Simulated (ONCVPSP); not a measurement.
**Mg: pseudopotential generation**

- system: magnesium (Mg, Z = 12), core [Ne], reference valence 3s2, valence charge 2.
- method: ONCV potential, LDA (Perdew-Wang 92), fully relativistic, made with ONCVPSP 4.0.1

## Input file
```
# ATOM AND REFERENCE CONFIGURATION
# atsym  z   nc   nv     iexc    psfile
  Mg 12.00    3    1  -001012      upf
#
#   n    l    f
    1    0    2.00
    2    0    2.00
    2    1    6.00
    3    0    2.00
#
# PSEUDOPOTENTIAL AND OPTIMIZATION
# lmax
    1
#
#   l,   rc,      ep,       ncon, nbas, qcut
    0    2.10    0.00    3    8    3.90
    1    2.30    0.31    3    8    4.10
#
# LOCAL POTENTIAL
# lloc, lpopt,  rc(5),   dvloc0
    4    5    1.85    4.00
#
# VANDERBILT-KLEINMAN-BYLANDER PROJECTORs
# l, nproj, debl
    0    2    3.10
    1    1    3.20
#
# MODEL CORE CHARGE
# icmod, fcfact, rcfact
    3    3.25    1.40
#
# LOG DERIVATIVE ANALYSIS
# epsh1, epsh2, depsh
   -2.00    5.00    0.02
#
# OUTPUT GRID
# rlmax, drl
    6.00    0.01
#
# TEST CONFIGURATIONS
# ncnf
    4
# nvcnf
#   n    l    f
    1
    3    0    1.00
#
    1
    3    0    1.50
#
    2
    3    0    1.00
    3    1    1.00
#
    2
    3    0    0.00
    3    1    1.00
#
```

Command:
```bash
oncvpspr.x < Mg.dat > Mg.out
```

## Output (extracts)
```
ONCVPSP  (Optimized Norm-Conservinng Vanderbilt PSeudopotential)
relativistic version 4.0.1

#   n    l    f        energy (Ha)
    1    0    2.00    -4.6059904D+01
    2    0    2.00    -2.9139184D+00
    2    1    6.00    -1.7134147D+00    -1.7240176D+00
    3    0    2.00    -1.7572685D-01

Reference configufation results
  iterations    25
  all-electron total energy (Ha)   -1.99456373D+02

Begin loop to  construct optimized pseudo wave functions
and semi-local pseudopoentials for all angular momenta

   Wellstate for l =  0  n =  5 kap= -1
     eigenvalue =   2.9243
     asymptotic potential =   3.4243
     half-point radius =  3.5037

Calculating optimized projector #   1

 for l=   0

    Fraction of norm inside rc  0.213225
    Optimizing pswf for qcut=   3.91 a_B^-1,  ecut=   7.63 Ha
    Residual kinetic energy error=  3.30D-06 Ha

    Energy error per electron        Cutoff
         Ha          eV             Ha
         0.01000     0.27211        2.30
         0.00100     0.02721        4.28
         0.00010     0.00272        5.78
         0.00001     0.00027        7.14

Calculating optimized projector #   2

 for l=   0

    Fraction of norm inside rc  0.153837
    Optimizing pswf for qcut=   3.91 a_B^-1,  ecut=   7.63 Ha
    Residual kinetic energy error=  2.19D-03 Ha

    Energy error per electron        Cutoff
         Ha          eV             Ha
         0.01000     0.27211        6.83
         0.00100     0.02721        8.19
         0.00010     0.00272       12.22
         0.00001     0.00027       28.81

   Wellstate for l =  1  n =  4 kap= -2
     eigenvalue =   0.3100
     asymptotic potential =   0.8100
     half-point radius =  7.8654

Calculating optimized projector #   1

 for l=   1

    Fraction of norm inside rc  0.162245
    Optimizing pswf for qcut=   4.10 a_B^-1,  ecut=   8.39 Ha
    Residual kinetic energy error=  4.30D-07 Ha

    Energy error per electron        Cutoff
         Ha          eV             Ha
         0.01000     0.27211        1.13
         0.00100     0.02721        1.78
         0.00010     0.00272        4.93
         0.00001     0.00027        6.61

   Wellstate for l =  1  n =  3 kap=  1
     eigenvalue =   0.3100

Calculating optimized projector #   1

 for l=   1

    Fraction of norm inside rc  0.180392
    Optimizing pswf for qcut=   4.10 a_B^-1,  ecut=   8.39 Ha
    Residual kinetic energy error=  7.93D-07 Ha

    Energy error per electron        Cutoff
         Ha          eV             Ha
         0.01000     0.27211        0.81
         0.00100     0.02721        1.37
         0.00010     0.00272        3.20
         0.00001     0.00027        5.09

Construct Vanderbilt / Kleinmman-Bylander projectors

B matrix Hermiticity error, ll=  0  kap= -1
   1   2   -8.4722D-05

  Orthonormal projector coefficients -8.4287E+00  8.4744E-01

 Orthonormal scalar projector coefficients, l =  1
 -4.3175E+00 -4.2927E-03

 Orthonormal spin-orbit projector coefficients, l =  1
  2.2977E+00 -1.6132E-02

Model core correction analysis
  based on d2Exc/dn_idn_j

d2excae - all-electron derivatives

   -3.598247D-02

d2excps - pseudofunction derivatives with no core correction

   -4.126634D-02

rms 2nd derivative error    5.283870E-03

rmatch, rhocmatch    1.6928    0.1597

Teter function model core charge with specified parameters

d2excps - pseudofunction derivatives with core correction

   -3.709198D-02

rms 2nd derivative error    1.109506E-03

Pseudoatom total energy   -0.849635

Diagnostic tests using Vanderbilt-Kleinman-Bylander pseudopotentials
  relativistic with J = L +/- 1/2 projectors

   l  kap   rcore       rmatch      e in        delta e    norm test   slope test

   0  -1   2.1121845   2.1763150  -0.1757269  -0.0000004   1.0000195   1.0000202
   0  -1   2.1121845   2.1763150   2.9242731  -0.0000545   0.9998216   0.9998216

   1  -2   2.3104765   2.3806276   0.3100000  -0.0000030   1.0000060   1.0000060
   1   1   2.3104765   2.3806276  -0.0084389  -0.0000223   0.9999269   0.9999269

Diagnostic tests using Vanderbilt-Kleinman-Bylander pseudopotentials
  relativistic with scalar and spin-orbit non-local projectors

   l  kap   rcore       rmatch      e in        delta e    norm test   slope test

   0  -1   2.1121845   2.1763150  -0.1757269  -0.0000004   1.0000195   1.0000202
   0  -1   2.1121845   2.1763150   2.9242731  -0.0000545   0.9998216   0.9998216

   1  -2   2.3104765   2.3806276   0.3100000   0.0008810   1.0004657   1.0004657
   1   1   2.3104765   2.3806276  -0.0084389   0.0010270   0.9998250   0.9998250

Ghost test for J = L + 1/2

 Testing for bound ghosts
   n   l    E NL Schr. Eq   E Basis Diag.   E Cutoff

   1   0       -0.175727       -0.162495     58.28

   2   1       -0.051938       -0.022402     41.18

 Testing for highly-localized positive-energy ghosts
       l    <radius>/rc     E Basis Diag.   E Cutoff

       0        0.292999        0.494102     58.28  WARNING - GHOST(+)

Ghost test for J = L - 1/2

 Testing for bound ghosts
   n   l    E NL Schr. Eq   E Basis Diag.   E Cutoff

   1   0       -0.175727       -0.162495     58.28

       1                       -1.223457     41.18  WARNING - GHOST(-)
   2   1       -0.050610       -0.020615     41.18

 Testing for highly-localized positive-energy ghosts
       l    <radius>/rc     E Basis Diag.   E Cutoff

       0        0.292999        0.494102     58.28  WARNING - GHOST(+)

Test configuration 0

   n   l kap    f        eae           eps        diff
   1   0  -1  2.0000  -46.05990409
   2   0  -1  2.0000   -2.91391841
   2   1  -2  4.0000   -1.71341469
   2   1   1  2.0000   -1.72401764
   3   0  -1  2.0000   -0.17572685   -0.17572727   -4.12E-07

    Total energies and differences
      AE_ref= -1.99456373E+02  AE_tst= -1.99456373E+02  dif=  0.00E+00
      PS_ref= -8.49635097E-01  PS_tst= -8.49635097E-01  dif= -2.22E-16
      PSP excitation error=  2.22E-16

Test configuration 1

   n   l kap    f        eae           eps        diff
   1   0  -1  2.0000  -46.39987261
   2   0  -1  2.0000   -3.24879883
   2   1  -2  4.0000   -2.04776583
   2   1   1  2.0000   -2.05840333
   3   0  -1  1.0000   -0.42339419   -0.42325130    1.43E-04

    Total energies and differences
      AE_ref= -1.99456373E+02  AE_tst= -1.99159886E+02  dif=  2.96E-01
      PS_ref= -8.49635097E-01  PS_tst= -5.53200897E-01  dif=  2.96E-01
      PSP excitation error=  5.27E-05

Test configuration 2

   n   l kap    f        eae           eps        diff
   1   0  -1  2.0000  -46.21920275
   2   0  -1  2.0000   -3.07123376
   2   1  -2  4.0000   -1.87052363
   2   1   1  2.0000   -1.88114008
   3   0  -1  1.5000   -0.29494073   -0.29489807    4.27E-05

    Total energies and differences
      AE_ref= -1.99456373E+02  AE_tst= -1.99339172E+02  dif=  1.17E-01
      PS_ref= -8.49635097E-01  PS_tst= -7.32442565E-01  dif=  1.17E-01
      PSP excitation error=  8.40E-06

Test configuration 3

   n   l kap    f        eae           eps        diff
   1   0  -1  2.0000  -46.13698736
   2   0  -1  2.0000   -2.98979896
   2   1  -2  4.0000   -1.78869419
   2   1   1  2.0000   -1.79931316
   3   0  -1  1.0000   -0.21186297   -0.21155011    3.13E-04
   3   1  -2  0.6667   -0.07802911   -0.07923736   -1.21E-03
   3   1   1  0.3333   -0.07833906   -0.07804982    2.89E-04

    Total energies and differences
      AE_ref= -1.99456373E+02  AE_tst= -1.99326969E+02  dif=  1.29E-01
      PS_ref= -8.49635097E-01  PS_tst= -7.21253256E-01  dif=  1.28E-01
      PSP excitation error=  1.02E-03

Test configuration 4

   n   l kap    f        eae           eps        diff
   1   0  -1  2.0000  -46.46618816
   2   0  -1  2.0000   -3.31468992
   2   1  -2  4.0000   -2.11277508
   2   1   1  2.0000   -2.12342970
   3   0  -1  0.0000   -0.45196627   -0.65872100   -2.07E-01
   3   1  -2  0.6667   -0.28914355   -0.29098337   -1.84E-03
   3   1   1  0.3333   -0.28967145   -0.28967500   -3.54E-06

    Total energies and differences
      AE_ref= -1.99456373E+02  AE_tst= -1.98998557E+02  dif=  4.58E-01
      PS_ref= -8.49635097E-01  PS_tst= -3.92737497E-01  dif=  4.57E-01
      PSP excitation error=  9.19E-04
```

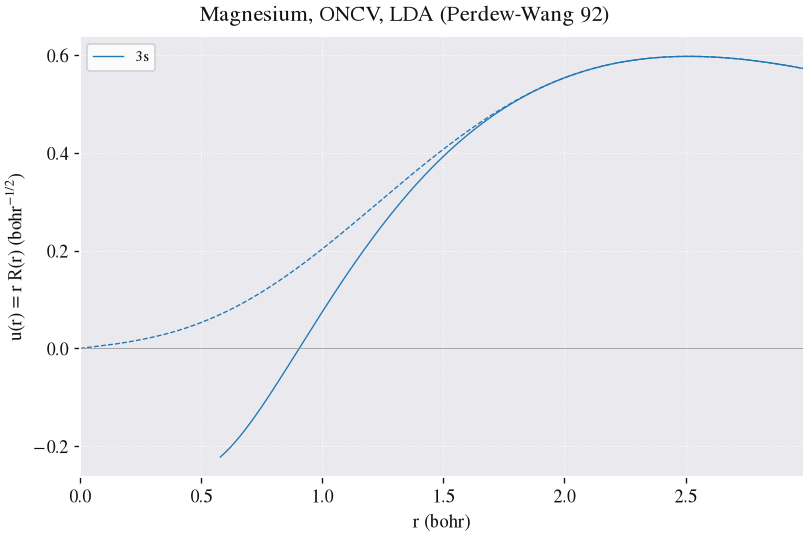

*Pseudo-waves (dashed) against the all-electron radial functions (solid). The innermost oscillations of some all-electron curves aren't drawn. Reference configuration 3s2.*

- Matching radii: 3s at 2.10 bohr. The curves merge smoothly, so the plot gives these only roughly.
- Nodes of the pseudo-waves: 3s has no node.
- Cutoffs needed: 4.3 Ha (loose) and 5.8 Ha (tight), as the cutoffs at which the residual kinetic energy of the hardest occupied pseudo-wave falls to 1 and 0.1 mHa per electron. The potential isn't sound: its ghost test gives GHOST(-) flagged for p1/2 at -33.3 eV; GHOST(+) flagged for s at 13.4 eV.

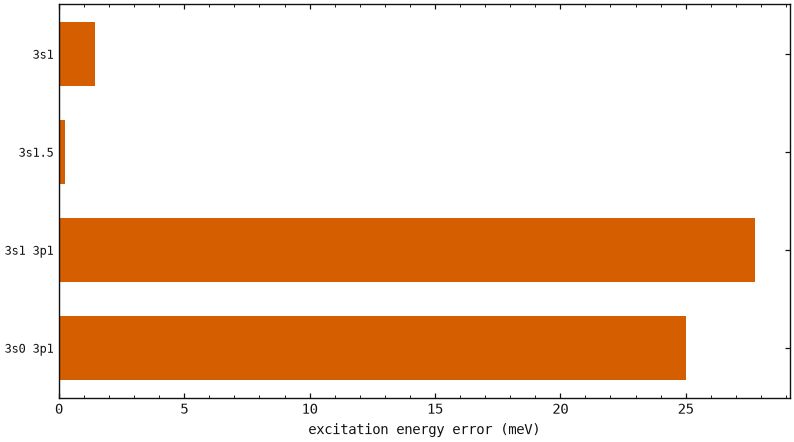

*Errors, all-electron minus pseudo, of the energies of valence configurations relative to the unpolarised reference 3s2.*

- Worst configuration: 3s1 3p1 (neutral): the error is +28 meV on an all-electron energy of +3.52 eV relative to the reference, or 0.79 %.
- Errors in meV: 3s1: +1.4; 3s1.5: +0.2; 3s1 3p1: +28; 3s0 3p1: +25.
- Configurations within 10 meV and within 50 meV: 2 and 4 of 4.

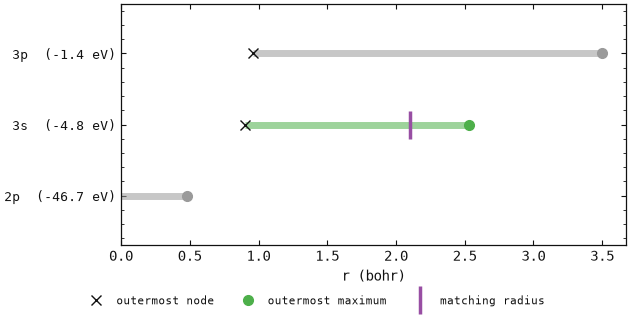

*Outer shells of the all-electron reference atom: each bar runs from the outermost node (or the nucleus) to the outermost maximum of u(r); the tick is the radius chosen for the pseudo-wave. Shells without a tick have no pseudo-wave of their own. Levels, nodes and maxima are from ld1.x, scalar-relativistic.*

- Radii against the shells: 3s: 2.10 bohr, between node and maximum.

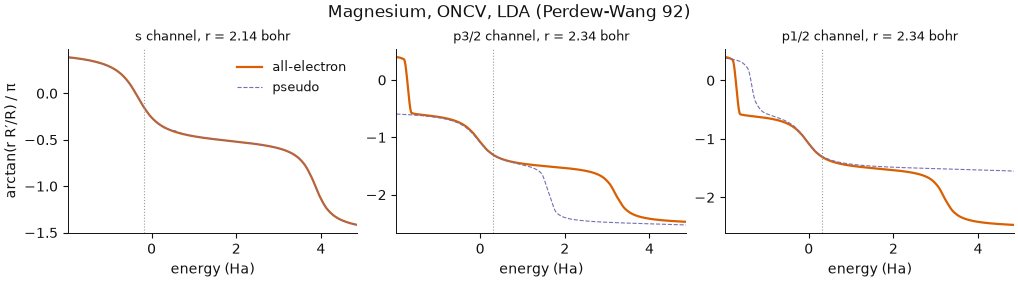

*Unwrapped phase arctan(r R′/R) in units of π against energy, all-electron (solid) and pseudo (dashed); the pseudo phase is matched to the all-electron one at the reference energy. Here R(r) is the radial function. A near-vertical step is a level narrower than the spacing of the points behind the curves. The dotted line marks the reference energy of the channel. Not drawn: d5/2: not judged; d3/2: not judged; f7/2: not judged; f5/2: not judged.*

- Ghost states: Going away from the reference energies, the phases part by more than π/2 in: p3/2 at about 1.6 Ha (above its reference energy, pseudo phase lower); p3/2 at about -1.7 Ha (below its reference energy, pseudo phase lower, at the 2p core level, which only the all-electron atom has); p1/2 at about 3.2 Ha (above its reference energy, pseudo phase higher); p1/2 at about -1.3 Ha (below its reference energy, pseudo phase higher, at the flagged ghost). Such a step is either a state that only one of the two atoms has or an ordinary level shifted in energy. The separate test gives: GHOST(-) flagged for p1/2 at -33.3 eV; GHOST(+) flagged for s at 13.4 eV.
- Range over which the phases agree within 0.05 rad: s: up to about 0.5 Ha; p3/2: between about -0.1 and 0.9 Ha; p1/2: between about -0.3 and 0.4 Ha.

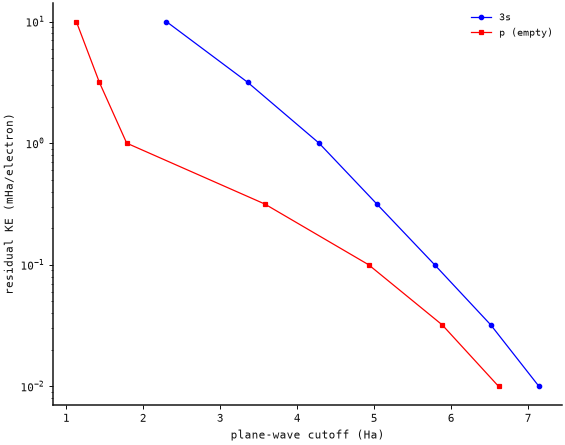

*Residual kinetic energy of the pseudo-waves (the first of each channel, and further valence shells) beyond the plane-wave cutoff, as the generator prints it.*

- Hardest wave at 1 mHa per electron: 3s, with rc = 2.10 bohr and qcut = 3.9 1/bohr. The optimisation minimises, but can't always remove, the kinetic energy above qcut²/2 = 7.6 Ha, and a larger rc would as a rule soften the wave at some cost in transferability.
- Cutoffs for 1 mHa per electron: 3s: 4.3 Ha; p (empty): 1.8 Ha.
- Cutoffs for the occupied states: 4.3 Ha for 1 mHa and 5.8 Ha for 0.1 mHa per electron. The first is set by 3s.

## Summary

- outcome: generated, with a ghost state
- cutoffs needed: 4.3 Ha and 5.8 Ha (the cutoffs at which the residual kinetic energy of the hardest occupied pseudo-wave falls to 1 and 0.1 mHa per electron)
- ghost test: GHOST(-) flagged for p1/2 at -33.3 eV; GHOST(+) flagged for s at 13.4 eV
- largest excitation error: +28 meV (all-electron minus pseudo) for 3s1 3p1, out of 4 test configurations
- rms error of d²Exc/dni dnj: 5.28 mHa without and 1.11 mHa with the model core
- range over which the phases arctan(r R′/R) at the test radius agree within 0.05 rad (a looser test near the poles than one of phase shifts): s: up to about 0.5 Ha; p3/2: between about -0.1 and 0.9 Ha; p1/2: between about -0.3 and 0.4 Ha; d5/2: not judged, local potential alone; d3/2: not judged, local potential alone; f7/2: not judged, local potential alone; f5/2: not judged, local potential alone
- hardware: 1 CPU thread, shared host
- wall time: 3.2 s

## Remarks

The potential has a bound ghost state, so it can't be used as it stands.
